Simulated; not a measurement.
## GaAs$_{3}$: single-point calculation

System: GaAs$_{3}$ (Fm-3m, 4 atoms in the cell).
Method: DFT, PBE, plane waves, PAW, no spin polarisation.

The structure was made by swapping elements on the sites of another compound; it need not be a known phase. Figures and captions count atoms from 1; the log counts them from 0 in places.

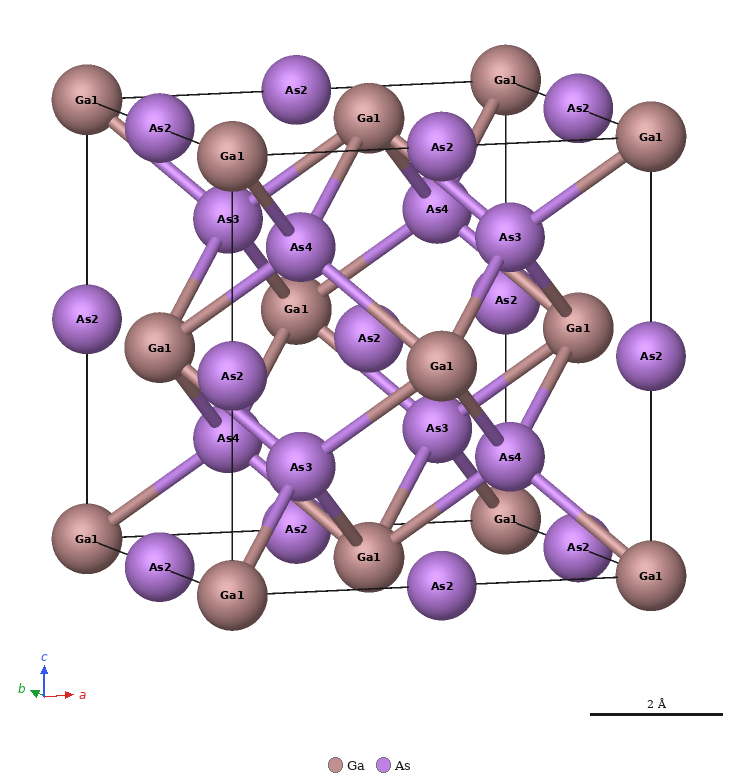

The structure as given in the input (ball-and-stick view of the cell 4 times as large as that of the calculation, set on its symmetry axes, seen slightly off an axis; atoms are numbered from 1 in the order of the input).

### Summary

- outcome: converged
- space group (tolerance 0.01 Å): Fm-3m (225)
- electrons treated: 58
- free energy: −18350.1392 eV
- Fermi energy: 11.613 eV
- gap on the k-point mesh: none (metallic)
- pressure: 0.02 GPa
- largest force (length of the vector): under 0.001 eV/Å
- hardware: 1 thread of Arm Neoverse V2, 24 GiB of memory available, shared host
- wall time: 8.7 s
- peak memory: 0.41 GiB

### Remarks

Settings chosen away from the usual ones: scf.occupations.method set to fermi_dirac (from gaussian); scf.occupations.width set to 0.005 (from 0.1); scf.initial_density.chi_scale set to 0.1.

### The input
```yaml
crystal:
  lattice:
    - [0.0, 3.3665954718, 3.3665954718]
    - [3.3665954718, 0.0, 3.3665954718]
    - [3.3665954718, 3.3665954718, 0.0]
  atoms:
    - { symbol: Ga, position: [0.0, 0.0, 0.0] }
    - { symbol: As, position: [0.5, 0.5, 0.5] }
    - { symbol: As, position: [0.25, 0.25, 0.25] }
    - { symbol: As, position: [0.75, 0.75, 0.75] }
basis:
  ecutwfc: 420
kpoints:
  mp_grid: { grid: [12, 12, 12] }
hamiltonian:
  xc: pbe
scf:
  occupations: { method: fermi_dirac, width: 0.005 }
  initial_density: { chi_scale: 0.1 }
output:
  forces: true
  eigenvalues: true
  stress: true
```

Command:
```bash
dft run input.yaml --threads 1 --pin off --max-ram 2560MiB --backend cpu --events-out ev --progress --plain --runs-dir out
```

### The program's output
```
Engine: dft, aarch64-unknown-linux-gnu
Pseudopotentials: kind: paw
Pseudopotential: Ga, paw, valence charge 13, recommended cutoff 420 eV (normal), Ga.paw
Pseudopotential: As, paw, valence charge 15, recommended cutoff 420 eV (normal), As.paw
Functional definition: PBE
  parameter kappa = 0.804
  parameter beta = 0.06672455060314922
  exchange = pbe_x(kappa = kappa, mu = beta*pi^2/3)
  correlation = pbe_c(beta = beta)
Crystal: 4 atoms, lattice volume = 76.314 Å³
Basis set: ecut = 420 eV, 1459 PW (Γ), exchange–correlation on 64×64×64 points (8 copies of the dense FFT grid, shifted against one another)
Bands: 35, of which v1, the nominal top of the filled ones, is band 29 counted from 1 (28 counted from 0)
Symmetry: 48 space group operations
Space group: Fm-3m (ITA 225), of the structure as read, at distance tolerance 4.2e-5 Å
k-points: 72 of 1728
Non-local potential: Ga, projectors of the file, l = 0: 2, l = 1: 2, l = 2: 3, l = 3: 1
Non-local potential: As, projectors of the file, l = 0: 2, l = 1: 2, l = 2: 3, l = 3: 1
PAW form: soft (Blöchl's): semilocal exchange-correlation on the pseudo side does not see the compensation charge
PAW one-centre angular grid: Ga, 590 points (default); XC on 64 Gauss nodes
PAW one-centre angular grid: As, 590 points (default); XC on 64 Gauss nodes
Initial density: superposition of atomic densities (chi_scale 0.1, normalization cell, long waves kept (reshape's long-wave potential 0.00 eV rms))
Initial wavefunctions: pseudopotential atomic-orbital guess
Functional: x = pbe(κ = 0.804, μ = 0.2195149727645171), c = pbe(β = 0.06672455060314922)
SCF iter   1: F=—  HF=-18350.389145 eV  |F-HF|=—  |Δ(HF+E_count)|=         —  Δρ=2.58e-2  dr2=6.94e-1  ethr=3.10e-3  ⟨swp⟩=6.4  Hψ=8786  notcnv=0
preconditioner: auto → none  [insulator: Δε(μ)=0.054 eV  Ē_g=12.432 eV  σ=0.005 eV  W_gap=0.60  n_scr=14 (ndim 8)  ℏωp=22.5 eV  f_vac=0.000  D(μ)=2.66/eV (n_scr^D=14)  ε∞_Penn≈4.3]
SCF iter   2: F=—  HF=-18350.155801 eV  |F-HF|=—  |Δ(HF+E_count)|=   2.33e-1  Δρ=6.16e-3  dr2=2.67e-2  ethr=1.20e-3  ⟨swp⟩=2.4  Hψ=4475  notcnv=0  defer=110
SCF iter   3: F=—  HF=-18350.140862 eV  |F-HF|=—  |Δ(HF+E_count)|=   1.49e-2  Δρ=3.87e-3  dr2=6.28e-3  ethr=4.61e-5  ⟨swp⟩=2.0  Hψ=3740  notcnv=0  defer=110
SCF iter   4: F=—  HF=-18350.139092 eV  |F-HF|=—  |Δ(HF+E_count)|=   1.77e-3  Δρ=8.07e-4  dr2=4.11e-4  ethr=1.08e-5  ⟨swp⟩=2.2  Hψ=3757  notcnv=0  defer=110
SCF iter   5: F=—  HF=-18350.139170 eV  |F-HF|=—  |Δ(HF+E_count)|=   7.74e-5  Δρ=1.56e-4  dr2=1.10e-5  ethr=7.09e-7  ⟨swp⟩=2.0  Hψ=3740  notcnv=0  defer=110
SCF iter   6: F=—  HF=-18350.139184 eV  |F-HF|=—  |Δ(HF+E_count)|=   1.40e-5  Δρ=4.58e-5  dr2=9.17e-7  ethr=1.90e-8  ⟨swp⟩=2.0  Hψ=4506  notcnv=0  defer=110
SCF iter   7: F=-18350.139184 eV  HF=-18350.139184 eV  |F-HF|=6.70e-9  |Δ(HF+E_count)|=   2.29e-7  Δρ=4.55e-6  dr2=8.92e-9  ethr=1.72e-10  ⟨swp⟩=8.8  Hψ=11773  notcnv=0
SCF 1 converged in 7 iterations: F = -18350.139184 eV  dr2 = 8.92e-9
  greatest PAW one-centre occupation: 0.999 electrons in one spin orbital (limit 2), on the As atom at site 1 (counted from 0), in its partial waves of l = 2
SCF converged after 7 iterations
Free energy (F): -18350.139184 eV
Harris-Foulkes:  -18350.139184 eV  (|F-HF|=6.70e-9)
Internal energy: -18350.139150 eV  (E = F + TS)
E sigma→0 (E₀):  -18350.139167 eV
Entropy (-TS):   -0.000033 eV (-0.008 meV/atom)
Fermi energy:    11.612646 eV
--- Per-component energies (eV) ---
  E_band       = -658.428075
  E_kinetic    = 420.284170
  E_local      = -6167.595867  (includes V_loc(G=0)·N_el)
  E_nonlocal   = -1590.421965
  E_hartree    = 3340.097702
  E_xc         = -306.892776
  E_vxc        = -295.522673  (∫ρ·V_xc dr)
  E_paw        = -7488.373951  (= ΣΔE_a)
  E_vpaw       = 294.633444  (= ΣTr[D̂ρ^β])
  E_aug_tail   = -0.000050  (compensation charges beyond the density's cutoff)
  E_ewald      = -6557.236412
  E_smearing   = -0.000033  (= −TS)
  E_closure    = 0.000000  (closes the sum)
  Σ components = -18350.139184   (vs F -18350.139184, Δ=0.00e0)
--- Forces (eV/Å), atoms counted from 1 ---
  atom   1  Ga     0.00000000     0.00000000    -0.00000000
  atom   2  As    -0.00000000     0.00000000    -0.00000000
  atom   3  As     0.00000000    -0.00000000    -0.00000000
  atom   4  As    -0.00000000     0.00000000    -0.00000000
  max |Σ_I F_I| component: 5.78e-19 eV/Å
--- Stress (GPa, compression-positive) ---
        0.022689      -0.000000      -0.000000
       -0.000000       0.022689       0.000000
        0.000000       0.000000       0.022689
  P = ⅓ Tr σ = 0.0227 GPa (0.227 kbar)
--- Band table (eV; the first three rows and the last of 72) ---
  k-point 0: bands = ["-24.5842", "-24.5842", "-24.5842", "-24.5836", "-24.5836", "-24.3505", "-24.3505", "-24.3483", "-24.3483", "-24.3483", "-24.3417", "-24.3417", "-24.3417", "-24.3363", "-24.3363", "-3.1299", "-3.1299", "-3.1299", "-3.1037", "-3.1037", "-2.7274", "2.6561", "3.8570", "8.7446", "8.7446", "8.7446", "8.9506", "8.9506", "8.9506", "9.3222", "10.9766", "10.9766", "10.9766", "15.8845", "15.8845"]
  k-point 1: bands = ["-24.5842", "-24.5842", "-24.5842", "-24.5835", "-24.5835", "-24.3503", "-24.3503", "-24.3482", "-24.3482", "-24.3481", "-24.3419", "-24.3418", "-24.3418", "-24.3365", "-24.3365", "-3.1314", "-3.1295", "-3.1295", "-3.1039", "-3.1039", "-2.6656", "2.5771", "3.7282", "8.0957", "8.4259", "8.4259", "8.9410", "9.2692", "9.2692", "9.8704", "10.9484", "10.9484", "11.6609", "16.1590", "16.1590"]
  k-point 2: bands = ["-24.5843", "-24.5843", "-24.5841", "-24.5835", "-24.5835", "-24.3496", "-24.3496", "-24.3478", "-24.3478", "-24.3476", "-24.3425", "-24.3420", "-24.3420", "-24.3372", "-24.3372", "-3.1360", "-3.1282", "-3.1282", "-3.1042", "-3.1042", "-2.4805", "2.3182", "3.4008", "7.5224", "8.1013", "8.1013", "8.6581", "9.4476", "9.4476", "11.0800", "11.0885", "11.0885", "12.9574", "16.8883", "16.8883"]
  k-point 71: bands = ["-24.5849", "-24.5841", "-24.5841", "-24.5832", "-24.5830", "-24.3477", "-24.3477", "-24.3472", "-24.3470", "-24.3443", "-24.3443", "-24.3440", "-24.3419", "-24.3396", "-24.3396", "-3.1430", "-3.1430", "-3.1190", "-3.1163", "-3.1038", "0.3438", "0.5497", "0.5497", "3.9264", "8.1843", "8.1843", "8.7779", "9.4349", "13.0572", "13.2365", "14.0179", "14.0179", "15.7244", "16.7010", "16.7022"]
```
